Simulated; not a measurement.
System: CaPbCl₆.

Input file:

```
crystal:
  lattice:
    - [5.0687798215, 0.0, 0.0]
    - [0.0, 3.9868659031, 4.5404669903]
    - [0.0, -3.9868659031, 4.5404669903]
  atoms:
    - { symbol: Ca, position: [0.5, 0.5350721974, 0.5350721974] }
    - { symbol: Pb, position: [0.0, 0.9601874096, 0.9601874096] }
    - { symbol: Cl, position: [0.0, 0.8359072789, 0.4329009529] }
    - { symbol: Cl, position: [0.0, 0.4329009529, 0.8359072789] }
    - { symbol: Cl, position: [0.0, 0.3649583138, 0.3649583138] }
    - { symbol: Cl, position: [0.5, 0.6556703373, 0.0778279453] }
    - { symbol: Cl, position: [0.5, 0.0778279453, 0.6556703373] }
    - { symbol: Cl, position: [0.5, 0.1374765646, 0.1374765646] }
kpoints:
  mp_grid: { grid: [6, 6, 6] }
  band_path:
    path:
      - [0.0, 0.0, 0.0]
      - [0.0, 0.5, 0.5]
      - [0.0, 0.5572465232, 0.4427534768]
      - [0.0, 0.4427534768, -0.4427534768]
      - [0.5, 0.0, 0.0]
      - [0.5, 0.4427534768, -0.4427534768]
      - [0.5, 0.5572465232, 0.4427534768]
      - [0.5, 0.5, 0.5]
      - [0.0, 0.5, 0.0]
    npoints: 1
hamiltonian:
  xc: r2scan
  dispersion: rvv10
scf:
  occupations: { method: fermi_dirac, width: 0.03 }
  n_extra_bands: 6
output:
  forces: true
  stress: true
  eigenvalues: true
  write_density: true
  write_potential: true
  elf: true
  volumetric_format: npy
```

Run with:

```sh
dft run input.yaml --threads 4 --pin off --max-ram 4608MiB --backend cpu --events-out ev --progress --plain --runs-dir out
```

Below, planes, directions and counts refer to the conventional cell (a = 5.07 Å, b = 7.97 Å, c = 9.08 Å, α = 90.00°, β = 90.00°, γ = 90.00°).

Space group Amm2; a cell that goes back to a database of computed crystals (as listed there, or changed since), not necessarily the ambient phase; started from the LaYMg6-38 prototype, which need not be the ambient phase.

Theory: DFT, r2SCAN+rVV10, plane waves, PAW.

### Predict the valence pseudo-density and electron localisation function between the atoms.

Ca–Cl (2.76 Å): ρ at the midpoint is about 0.2 e/Å³, with its minimum of 0.18 e/Å³ about 1.2 Å from Ca; the ELF peaks at about 0.90 in the valence shell of Cl, 0.8 Å from its nucleus, and is about 0.25 at the midpoint; a closed-shell, largely ionic contact.
Pb–Cl (2.86 Å): ρ is about 0.24 e/Å³ halfway; the ELF peaks at about 0.85 in the valence shell of Cl, 0.8 Å from its nucleus, and drops to about 0.15 between the two atoms.
Ca–Cl (2.97 Å): ρ is about 0.13 e/Å³ halfway, with its minimum of 0.11 e/Å³ about 1.3 Å from Ca; the ELF peaks at about 0.90 in the valence shell of Cl, 0.9 Å from its nucleus, and drops to about 0.05 between the two atoms (a closed-shell, largely ionic contact).

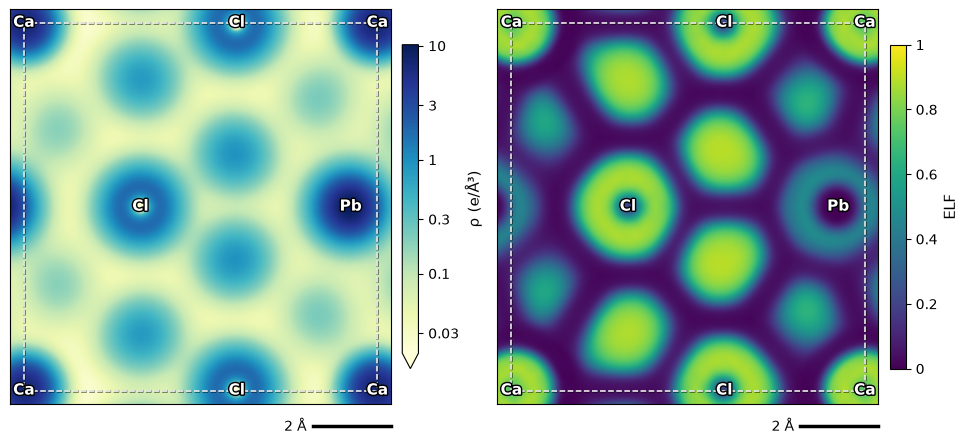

Computed valence pseudo-density and electron localisation function on the (11̄0) plane of the conventional cell, in this order. Atoms just off the plane (Cl, 0.9 Å away) can leave unmarked features too.

The density is the valence pseudo-density of a PAW calculation; it isn't the true density close to the nuclei.

Run time: the r2SCAN+rVV10 single point behind this (8 atoms in its input) took 32 s of wall time on 4 threads of Arm Neoverse V2, with a peak memory of 1 GiB. The host was shared, and the program was a development build.
